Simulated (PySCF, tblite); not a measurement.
# C₇H₁₅NO: Lewis adducts

What do calculations give for the Lewis adducts of C₇H₁₅NO (`CC(C)N(C=O)C(C)C`)?

Computed with tblite 0.8.0 and PySCF 2.14.0 and routines of our own; the level stands in each step. Atoms count from 0.

### 1 The system as given

24 atoms, charge 0, multiplicity 1; geometry from: start built from the parent or by distance geometry.

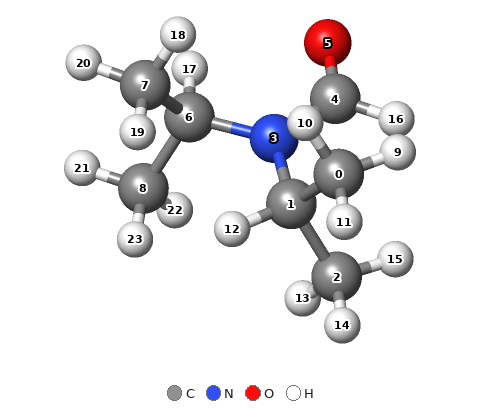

The starting geometry (carbon grey, nitrogen blue, oxygen red, hydrogen white).

### 2 Optimising the geometry with GFN2-xTB

What the job is given:

```
{"job": {"kind": "relax", "xc": "GFN2-xTB", "basis": "xTB"}, "charge": 0, "multiplicity": 1}
C      2.094800     0.805000     0.440100
C      0.966600    -0.239200     0.343500
C      1.585700    -1.649500     0.151000
N     -0.031800     0.100400    -0.677800
C      0.311200     0.173100    -1.986600
O     -0.451200     0.444400    -2.932400
C     -1.428400     0.335100    -0.274800
C     -1.547400     1.555300     0.657900
C     -2.061600    -0.920100     0.353400
H      2.665200     0.849500    -0.466700
H      1.642300     1.801700     0.600300
H      2.751200     0.591300     1.276000
H      0.465700    -0.259500     1.357400
H      0.782500    -2.397500     0.088800
H      2.230200    -1.893600     0.972400
H      2.136600    -1.700600    -0.760900
H      1.383000    -0.016700    -2.178900
H     -2.007800     0.547300    -1.172200
H     -1.105800     2.434600     0.198700
H     -1.060000     1.390200     1.627800
H     -2.620300     1.784400     0.852400
H     -3.139200    -0.739300     0.541400
H     -1.966500    -1.756800    -0.297300
H     -1.618700    -1.200200     1.301800
```

Run with:

```sh
OMP_NUM_THREADS=1 python redox_run.py task.json out
```

This one command runs all jobs of the session in turn.

The log of the run:

```text
step      E/eV     max force
  0    -806.62986    2.502
  1    -806.71866    2.765
  2    -806.76300    0.616
  3    -806.77799    0.489
  4    -806.80179    0.210
  5    -806.80997    0.221
  6    -806.81531    0.168
  7    -806.81862    0.115
  8    -806.82062    0.072
  9    -806.82155    0.057
 10    -806.82220    0.062
 11    -806.82277    0.063
 12    -806.82321    0.046
 13    -806.82351    0.030
 14    -806.82375    0.030
 15    -806.82399    0.038
 16    -806.82419    0.034
 17    -806.82430    0.019
 18    -806.82436    0.013
 19    -806.82440    0.012
 20    -806.82444    0.015
 21    -806.82448    0.015
 22    -806.82452    0.015
 23    -806.82457    0.017
 24    -806.82461    0.015
 25    -806.82465    0.015
 26    -806.82468    0.015
 27    -806.82471    0.013
 28    -806.82475    0.013
 29    -806.82477    0.014
 30    -806.82479    0.010
 31    -806.82480    0.007
```

Step by step:

```tsv
step	energy from step 0 (eV)	largest force (eV/Å)
0	0.0000	2.5024
1	-0.0888	2.7649
2	-0.1331	0.6161
3	-0.1481	0.4891
4	-0.1719	0.2100
5	-0.1801	0.2215
6	-0.1854	0.1678
7	-0.1888	0.1153
8	-0.1908	0.0716
9	-0.1917	0.0573
10	-0.1923	0.0619
11	-0.1929	0.0635
12	-0.1934	0.0463
13	-0.1937	0.0303
14	-0.1939	0.0298
15	-0.1941	0.0381
16	-0.1943	0.0340
17	-0.1944	0.0194
18	-0.1945	0.0127
19	-0.1945	0.0120
20	-0.1946	0.0151
21	-0.1946	0.0154
22	-0.1947	0.0152
23	-0.1947	0.0168
24	-0.1947	0.0153
25	-0.1948	0.0150
26	-0.1948	0.0151
27	-0.1948	0.0133
28	-0.1949	0.0132
29	-0.1949	0.0137
30	-0.1949	0.0100
31	-0.1949	0.0071
```

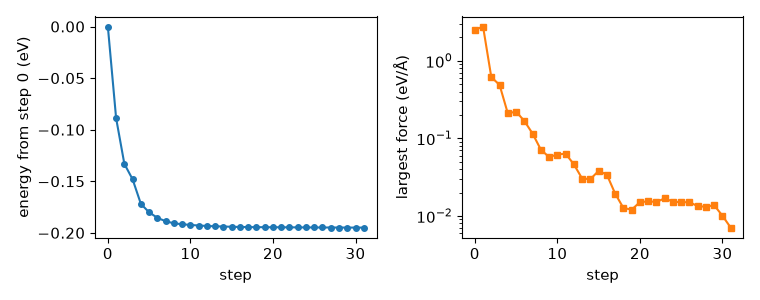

Energy and force, step by step.

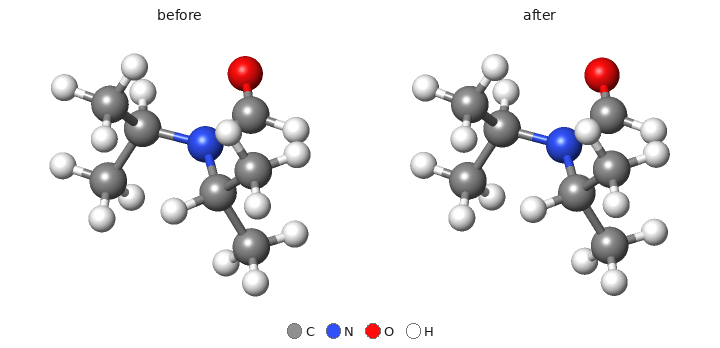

Before and after, at one scale.

Distances of close pairs at the start and the end, largest changes first:

```tsv
bond	before (Å)	after (Å)	change (Å)
C1–H12	1.131	1.093	-0.038
C4–O5	1.245	1.210	-0.035
C7–H20	1.114	1.087	-0.027
C8–H22	1.064	1.087	+0.023
C8–H21	1.109	1.087	-0.022
C1–C2	1.552	1.530	-0.022
C2–H15	1.067	1.087	+0.020
C0–H10	1.106	1.087	-0.019
```

The next job starts from the end point, and lists it.

### 3 Harmonic vibrations with GFN2-xTB

What the job is given:

```
{"job": {"kind": "ir", "xc": "GFN2-xTB", "basis": "xTB"}, "charge": 0, "multiplicity": 1}
C      2.063300     0.819942     0.434112
C      0.964787    -0.243160     0.363738
C      1.551967    -1.637954     0.137087
N     -0.030274     0.085859    -0.647431
C      0.294710     0.174302    -1.947992
O     -0.465350     0.442169    -2.850658
C     -1.415287     0.327821    -0.260761
C     -1.537839     1.543626     0.656107
C     -2.050814    -0.915706     0.358449
H      2.650661     0.838427    -0.479793
H      1.627066     1.804687     0.582087
H      2.730476     0.607117     1.265751
H      0.440757    -0.249990     1.323409
H      0.756965    -2.376854     0.075163
H      2.207139    -1.901531     0.963628
H      2.129052    -1.676176    -0.782727
H      1.363230    -0.026888    -2.135495
H     -1.926530     0.548374    -1.204511
H     -1.079601     2.412353     0.189598
H     -1.059973     1.370016     1.617930
H     -2.587704     1.761547     0.833000
H     -3.109276    -0.736945     0.526871
H     -1.948149    -1.763228    -0.314807
H     -1.592783    -1.168281     1.312359
```

The log of the run:

```text
mode    cm-1     km/mol
  1      62.4      0.82
  2      64.8      0.86
  3     124.6      1.03
  4     175.0      1.42
  5     195.6      0.89
  6     199.3      0.45
  7     211.2      3.22
  8     219.8      3.19
  9     227.0      2.33
 10     271.4      7.64
 11     306.5      1.00
 12     358.6      4.71
 13     366.0      1.49
 14     459.7      2.90
 15     505.3     14.23
 16     554.4      3.68
 17     648.9      6.10
 18     765.1     10.72
 19     913.0      3.18
 20     925.1      2.59
 21     945.0      7.27
 22     946.6      1.91
 23     947.2      1.75
 24     971.9      0.08
 25     972.4      0.33
 26    1044.7      5.11
 27    1105.9      6.77
 28    1138.1      0.00
 29    1148.6     31.95
 30    1167.9     15.97
 31    1172.9      0.22
 32    1225.9    108.17
 33    1274.9     62.44
 34    1302.5      7.86
 35    1308.7      0.56
 36    1328.9     13.13
 37    1389.8      8.97
 38    1399.9      0.01
 39    1403.4     15.44
 40    1412.0      9.48
 41    1418.4     23.84
 42    1424.3     52.61
 43    1485.8      0.04
 44    1486.3      0.25
 45    1493.4      1.79
 46    1494.9      0.82
 47    1495.6      0.32
 48    1497.8      5.61
 49    1502.8      0.95
 50    1503.9      7.27
 51    1750.8    654.28
 52    2798.0    139.85
 53    2942.5      6.44
 54    2953.1     17.74
 55    3026.9      0.10
 56    3032.3     67.95
 57    3038.9      0.20
 58    3040.9     10.49
 59    3043.0     14.97
 60    3043.6     30.26
 61    3044.2     66.11
 62    3046.2     12.78
 63    3048.1     20.19
 64    3051.3     20.97
 65    3051.7     18.85
 66    3053.8     64.01
ZPE 555.844  H(298)-E 588.537  G(298)-E 462.045 kJ/mol  S 424.26 J/(mol K)
```

Which atoms move in the most intense modes:

```tsv
cm⁻¹	km/mol	atoms
1226	108.2	N3 31 %, C6 21 %, H12 12 %
1275	62.4	H17 25 %, N3 19 %, C1 12 %, H12 11 %
1424	52.6	H16 30 %, N3 15 %
1751	654.3	C4 63 %, O5 33 %
2798	139.8	H16 94 %
3032	68.0	H23 46 %, H19 42 %
3044	66.1	H14 44 %, H11 34 %
3054	64.0	H15 39 %, H9 38 %
```

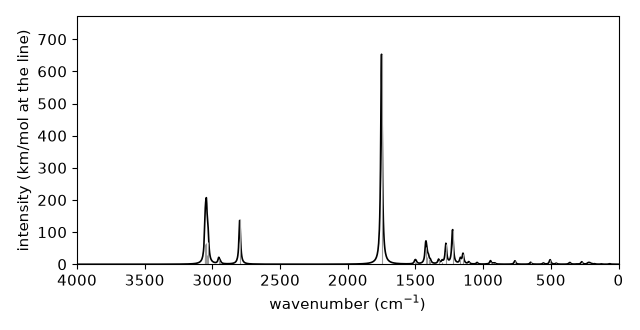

The infrared spectrum from these modes, unscaled. Lines are broadened to a width of 14 cm⁻¹ (Lorentzian).

### 4 Optimising the geometry at PBE0-D3(BJ)/ma-def2-SVP

Settings changed since step 3:

```diff
@@ -1,2 +1,2 @@
-{"job": {"kind": "ir", "xc": "GFN2-xTB", "basis": "xTB"}, "charge": 0, "multiplicity": 1}
+{"job": {"xc": "PBE0", "basis": "ma-def2-SVP", "d3": "d3bj", "grid": 1, "kind": "geom"}, "charge": 0, "multiplicity": 1}
 C      2.063300     0.819942     0.434112
```

The log of the run:

```text
step   0  E = -405.02825445  max force = 0.011365
step   1  E = -405.03042539  max force = 0.002064
step   2  E = -405.03045628  max force = 0.000124
step   3  E = -405.03045731  max force = 0.000126
optimisation converged
```

Run time: 98 s. Hardware: 1 thread of Intel Xeon Platinum 8375C at 2.90GHz, shared host; peak memory 1.4 GiB.

The steps of the relaxation:

```tsv
step	energy from step 0 (eV)	largest force component (eV/Å)
0	0.0000	0.5844
1	-0.0591	0.1061
2	-0.0599	0.0064
3	-0.0599	0.0065
```

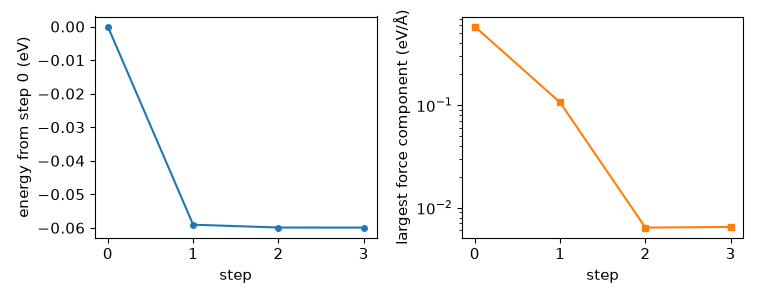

Energy and force, step by step.

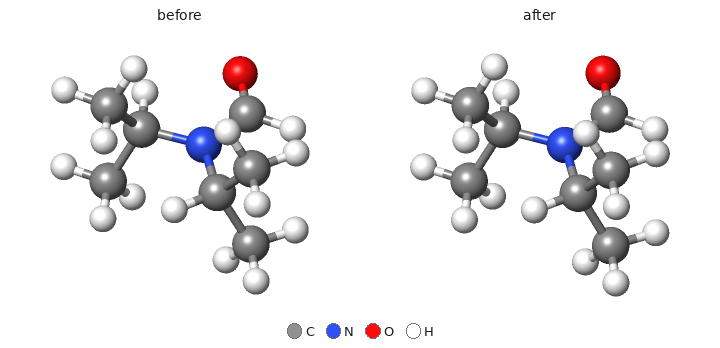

The geometry before (left) and after (right).

Distances of close pairs at the start and the end, largest changes first:

```tsv
bond	before (Å)	after (Å)	change (Å)
C2–H15	1.087	1.101	+0.014
C0–H9	1.087	1.101	+0.014
C7–H19	1.088	1.102	+0.014
C8–H23	1.088	1.102	+0.014
C8–H21	1.087	1.100	+0.014
C7–H20	1.087	1.100	+0.014
C2–H14	1.087	1.101	+0.013
C0–H11	1.087	1.101	+0.013
```

The next job starts from the end point, and lists it.

```tsv
at the end point	value
point group (found at 0.08 Å tolerance)	Cs
rotational constants (GHz, main isotopes)	1.682, 1.346, 1.108
dipole moment (D)	4.33
```

### 5 Single point (C₇H₁₅NO): wB97X-D3(BJ)/ma-def2-SVP

Geometry: PBE0-D3(BJ)/ma-def2-SVP.

What the job is given:

```
{"job": {"kind": "sp", "xc": "wB97X", "basis": "ma-def2-SVP", "d3": "d3bj", "grid": 2}, "charge": 0, "multiplicity": 1}
C      2.054530     0.817029     0.474459
C      0.969099    -0.249318     0.356937
C      1.545189    -1.649134     0.162610
N     -0.028046     0.085786    -0.662313
C      0.319439     0.183612    -1.968242
O     -0.426692     0.461461    -2.888250
C     -1.416232     0.328511    -0.274784
C     -1.542087     1.551968     0.625709
C     -2.056593    -0.913534     0.334103
H      2.671879     0.869341    -0.435510
H      1.611359     1.809539     0.640765
H      2.725536     0.591999     1.317248
H      0.416233    -0.255406     1.308228
H      0.742113    -2.398371     0.109272
H      2.208708    -1.912430     1.000226
H      2.136718    -1.719351    -0.763181
H      1.399253    -0.021199    -2.142222
H     -1.923467     0.546836    -1.225950
H     -1.110567     2.440039     0.141064
H     -1.037086     1.406067     1.594463
H     -2.601303     1.760645     0.837933
H     -3.122061    -0.729639     0.537722
H     -1.984093    -1.768387    -0.354189
H     -1.585967    -1.197272     1.289451
```

The log of the run:

```text
coarse grid: 19056 points
cycle   1  E = -405.4743301730  dE =  1.378e+00  |g| = 8.385e-01  |ddm| = 6.410e+00
cycle   2  E = -405.3382523619  dE =  1.361e-01  |g| = 1.254e+00  |ddm| = 4.046e+00
cycle   3  E = -405.6314903534  dE = -2.932e-01  |g| = 7.359e-02  |ddm| = 2.826e+00
cycle   4  E = -405.6325790237  dE = -1.089e-03  |g| = 4.823e-02  |ddm| = 2.056e-01
cycle   5  E = -405.6330639397  dE = -4.849e-04  |g| = 8.455e-03  |ddm| = 8.891e-02
cycle   6  E = -405.6330884094  dE = -2.447e-05  |g| = 4.061e-03  |ddm| = 3.417e-02
cycle   7  E = -405.6330943668  dE = -5.957e-06  |g| = 1.149e-03  |ddm| = 1.621e-02
final grid: 181240 points
cycle   8  E = -405.6868719737  dE = -3.702e-05  |g| = 6.126e-03  |ddm| = 9.829e-02
cycle   9  E = -405.6868684947  dE =  3.479e-06  |g| = 7.981e-03  |ddm| = 2.226e-02
cycle  10  E = -405.6868800744  dE = -1.158e-05  |g| = 6.051e-04  |ddm| = 1.192e-02
cycle  11  E = -405.6868801761  dE = -1.017e-07  |g| = 3.377e-04  |ddm| = 1.593e-03
cycle  12  E = -405.6868802094  dE = -3.330e-08  |g| = 7.226e-05  |ddm| = 1.149e-03
cycle  13  E = -405.6868802120  dE = -2.573e-09  |g| = 4.212e-05  |ddm| = 2.950e-04
converged SCF energy = -405.6868802120
```

Run time: 36 s. Hardware: 1 thread of Intel Xeon Platinum 8375C at 2.90GHz, shared host; peak memory 1.2 GiB.

Orbitals, density, ELF and potential are computed afterwards from the orbital file.

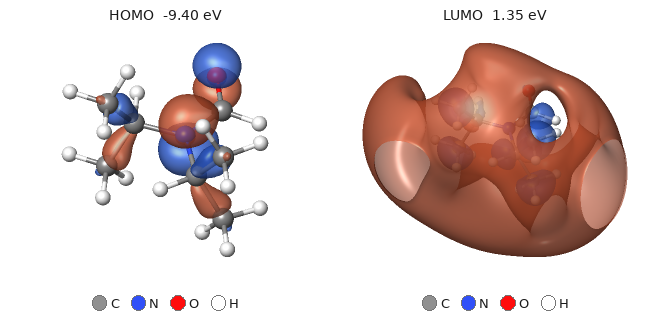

Frontier orbitals at wB97X/ma-def2-SVP; each surface holds 70 % of the orbital's density, blue and red mark the sign. The LUMO is diffuse and is cut off by the edge of the grid.

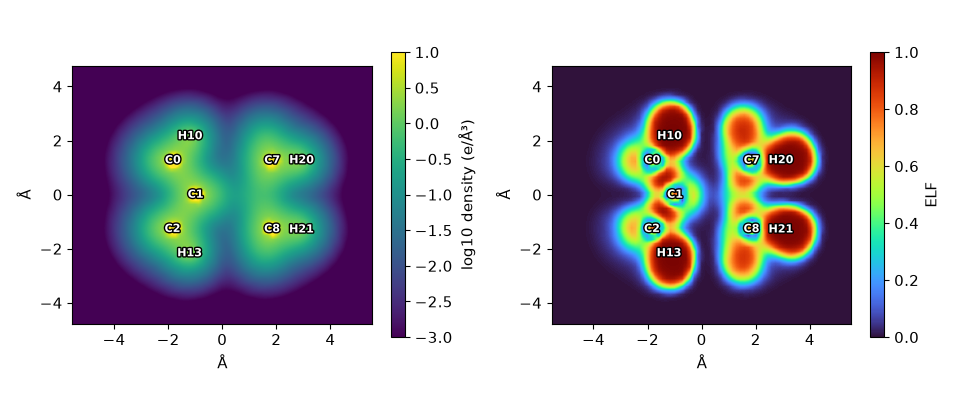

Density (left) and ELF (right) in a plane through or near 9 of the atoms.

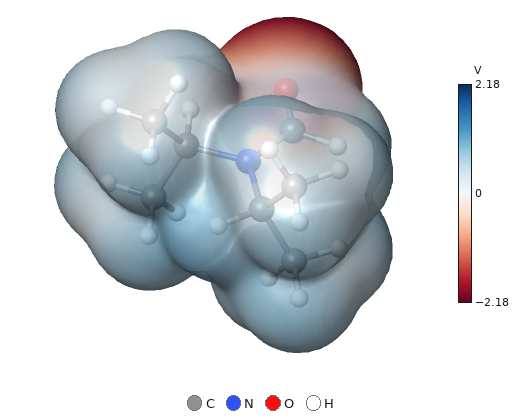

The potential that a unit positive charge feels on the 0.002 e/bohr³ surface, from -2.18 V near O5 to 1.03 V near H12.

### 6 Optimising the geometry with GFN2-xTB

This step treats C₇H₁₆NO−, `CC(C)N(C[O-])C(C)C`.

What the job is given:

```
{"job": {"kind": "relax", "xc": "GFN2-xTB", "basis": "xTB"}, "charge": -1, "multiplicity": 1}
C      2.070800     0.810900     0.469200
C      0.958400    -0.240700     0.333900
C      1.562600    -1.656700     0.165800
N     -0.030500     0.100400    -0.682900
C      0.316200     0.179800    -1.956900
O     -0.437700     0.459700    -2.897000
C     -1.415800     0.334300    -0.285800
C     -1.530600     1.561000     0.630700
C     -2.047600    -0.920400     0.332900
H      2.662500     0.866700    -0.430200
H      1.604400     1.805600     0.633900
H      2.717100     0.585300     1.317100
H      0.405100    -0.253100     1.324800
H      0.749500    -2.400300     0.100400
H      2.201200    -1.895500     1.000700
H      2.130300    -1.717400    -0.742200
H      1.400500    -0.015000    -2.139200
H     -1.927000     0.535400    -1.229400
H     -1.112700     2.445900     0.149500
H     -1.027800     1.408900     1.603300
H     -2.608800     1.773200     0.843100
H     -3.125000    -0.724800     0.537000
H     -1.972800    -1.753200    -0.332300
H     -1.599900    -1.211700     1.284400
H      0.543200     1.258400    -1.792800
```

The log of the run:

```text
step      E/eV     max force
  0    -821.27285   10.441
  1    -823.41891    4.355
  2    -824.04753    2.368
  3    -824.45795    1.141
  4    -824.53194    0.869
  5    -824.58481    0.342
  6    -824.59537    0.312
  7    -824.60465    0.259
  8    -824.61140    0.249
  9    -824.61763    0.229
 10    -824.62316    0.200
 11    -824.62748    0.120
 12    -824.62997    0.120
 13    -824.63162    0.126
 14    -824.63330    0.114
 15    -824.63525    0.127
 16    -824.63720    0.129
 17    -824.63874    0.076
 18    -824.63990    0.077
 19    -824.64099    0.073
 20    -824.64221    0.096
 21    -824.64358    0.084
 22    -824.64512    0.098
 23    -824.64682    0.081
 24    -824.64871    0.135
 25    -824.65069    0.143
 26    -824.65251    0.089
 27    -824.65391    0.077
 28    -824.65485    0.064
 29    -824.65551    0.068
 30    -824.65608    0.045
 31    -824.65665    0.051
 32    -824.65727    0.055
 33    -824.65790    0.071
 34    -824.65849    0.059
 35    -824.65903    0.058
 36    -824.65950    0.053
 37    -824.65990    0.056
 38    -824.66024    0.047
 39    -824.66056    0.036
 40    -824.66084    0.040
 41    -824.66110    0.035
 42    -824.66134    0.033
 43    -824.66156    0.031
 44    -824.66175    0.031
 45    -824.66192    0.030
 46    -824.66211    0.033
 47    -824.66234    0.037
 48    -824.66260    0.040
 49    -824.66284    0.039
 50    -824.66303    0.034
 51    -824.66319    0.032
 52    -824.66338    0.034
 53    -824.66361    0.041
 54    -824.66386    0.047
 55    -824.66412    0.033
 56    -824.66438    0.040
 57    -824.66466    0.040
 58    -824.66492    0.039
 59    -824.66517    0.030
 60    -824.66539    0.034
 61    -824.66564    0.043
 62    -824.66588    0.047
 63    -824.66608    0.038
 64    -824.66621    0.019
 65    -824.66628    0.019
 66    -824.66634    0.027
 67    -824.66642    0.029
 68    -824.66651    0.020
 69    -824.66664    0.030
 70    -824.66680    0.034
 71    -824.66700    0.041
 72    -824.66716    0.033
 73    -824.66727    0.020
 74    -824.66735    0.019
 75    -824.66741    0.025
 76    -824.66746    0.025
 77    -824.66751    0.014
 78    -824.66756    0.016
 79    -824.66761    0.020
 80    -824.66766    0.025
 81    -824.66771    0.019
 82    -824.66775    0.013
 83    -824.66778    0.013
 84    -824.66782    0.019
 85    -824.66788    0.023
 86    -824.66794    0.020
 87    -824.66801    0.017
 88    -824.66805    0.015
 89    -824.66808    0.014
 90    -824.66810    0.013
 91    -824.66813    0.013
 92    -824.66817    0.016
 93    -824.66819    0.012
 94    -824.66821    0.007
```

Step by step: (not every step is listed)

```tsv
step	energy from step 0 (eV)	largest force (eV/Å)
0	0.0000	10.4411
1	-2.1461	4.3548
2	-2.7747	2.3684
3	-3.1851	1.1408
4	-3.2591	0.8690
5	-3.3120	0.3425
6	-3.3225	0.3117
7	-3.3318	0.2587
8	-3.3386	0.2488
16	-3.3644	0.1294
24	-3.3759	0.1354
32	-3.3844	0.0554
40	-3.3880	0.0401
48	-3.3898	0.0405
56	-3.3915	0.0399
64	-3.3934	0.0193
72	-3.3943	0.0331
80	-3.3948	0.0250
88	-3.3952	0.0148
89	-3.3952	0.0139
90	-3.3953	0.0135
91	-3.3953	0.0132
92	-3.3953	0.0163
93	-3.3953	0.0119
94	-3.3954	0.0071
```

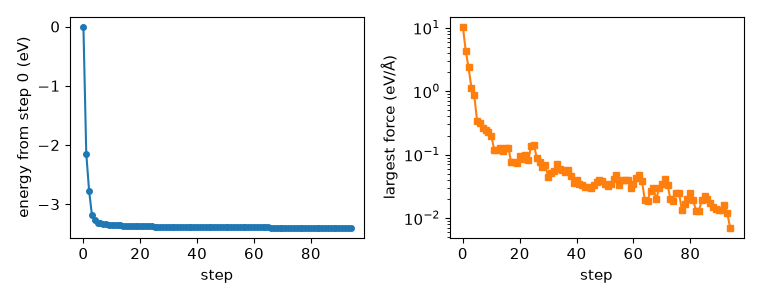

Energy and force, step by step.

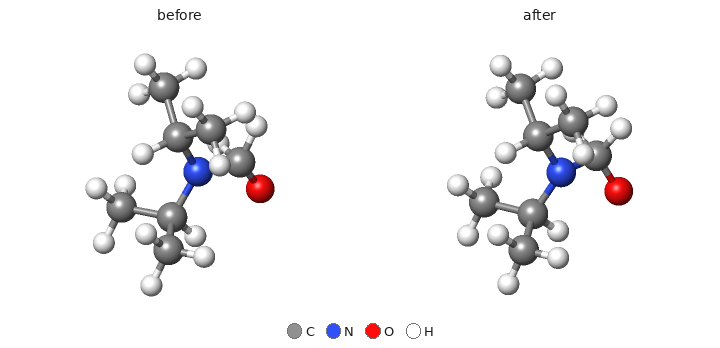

Before and after, at one scale.

Close pairs (by a distance rule), those that changed most:

```tsv
bond	before (Å)	after (Å)	change (Å)
N3–C4	1.323	1.527	+0.204
C4–H24	1.114	1.162	+0.048
C4–O5	1.237	1.281	+0.043
C1–H12	1.135	1.102	-0.033
C7–H20	1.119	1.090	-0.029
C4–H16	1.117	1.141	+0.024
C0–H10	1.111	1.087	-0.024
C8–H21	1.114	1.090	-0.024
```

The end geometry stands in the next job.

(Part 1 of 2 ends here.)
